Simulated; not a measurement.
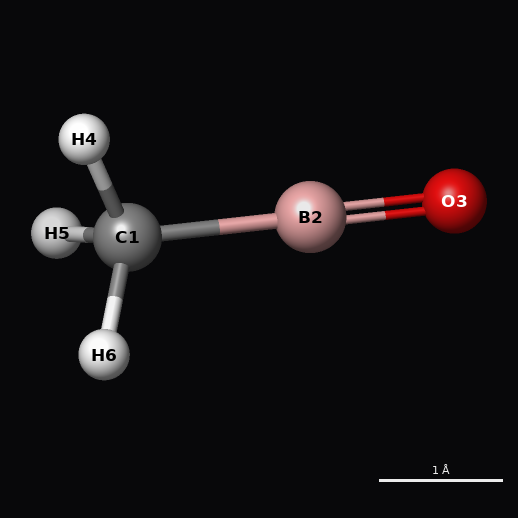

Atoms carry their numbers in the input. The computed structure is the end point of a PBE0-D4/def2-TZVP optimisation. No frequency run is at hand to confirm it as a minimum.

List the bonds and their lengths.

```
 bond  length (Å)   order
C1–B2       1.529  single
C1–H4       1.092  single
C1–H5       1.092  single
C1–H6       1.092  single
B2–O3       1.204  double
```

Time and hardware: the PBE0-D4/def2-TZVP relaxation behind this (6 atoms in its input) needed 6.5 s (wall time) on 2 threads of Arm Neoverse V1. The host was shared with other jobs. The program was a development build.
